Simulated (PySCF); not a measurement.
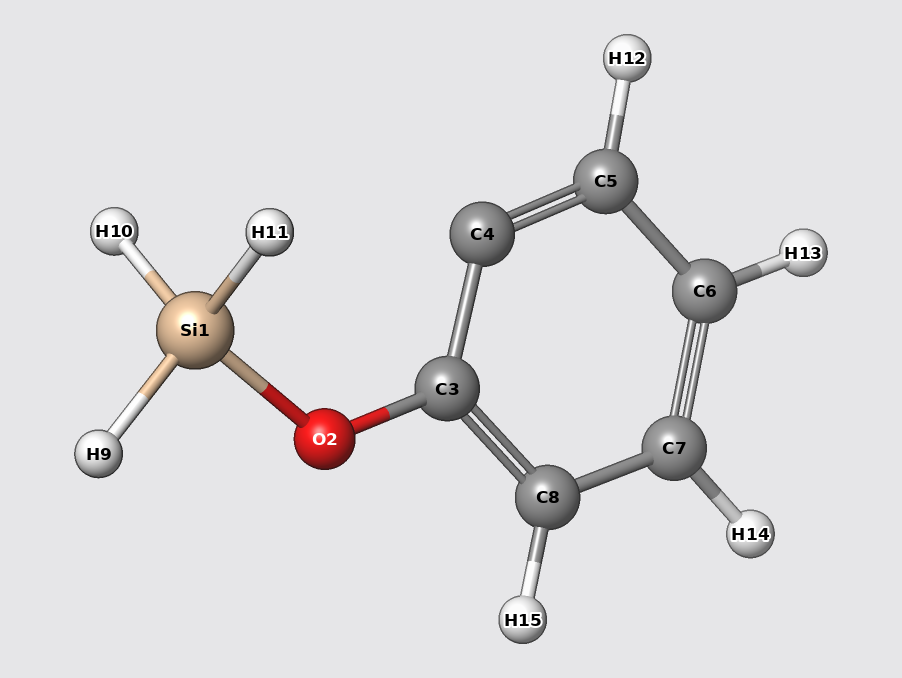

The species is neutral and a spin doublet. Computed geometry: GFN2-xTB optimisation. No frequency run is at hand to confirm it as a minimum. Computed with UKS B3LYP, pcH-1 on C H O Si, non-relativistic (PySCF 2.14.0). Fermi-contact and spin-dipolar terms alone, no spin-orbit part.

**Which nucleus has the largest dipolar (anisotropic) hyperfine coupling?**

13C at C4: principal values −77.4, −61.1, 138.5 MHz.

List the isotropic and dipolar parts for the nuclei with the largest dipolar parts, one of each equivalent set.

| atom | isotope | a_iso (MHz) | dipolar part (MHz) |
| --- | --- | --- | --- |
| C4 | 13C | 361.3 | −77.4, −61.1, 138.5 |
| C3 | 13C | −3.0 | −15.4, −5.6, 21.0 |
| C5 | 13C | 4.0 | −13.1, −1.6, 14.7 |
| H12 | 1H | 65.3 | −6.7, −5.5, 12.3 |
| C6 | 13C | 45.5 | −6.4, −2.7, 9.1 |
| C8 | 13C | 28.5 | −5.4, −2.0, 7.3 |
| C7 | 13C | −4.6 | −5.9, 2.1, 3.8 |
| H13 | 1H | 12.3 | −3.2, −2.2, 5.4 |

The geometry is semi-empirical. Around Si such bond lengths and angles can be off by a tenth of an ångström or more and by several degrees, and values that hang on the shape move with them.

Timing: the PySCF run behind this (15 atoms in its input) needed 1.7 min on one thread of Arm Neoverse V2, with a peak memory of 0.97 GiB. The host was shared, so the time is rough.
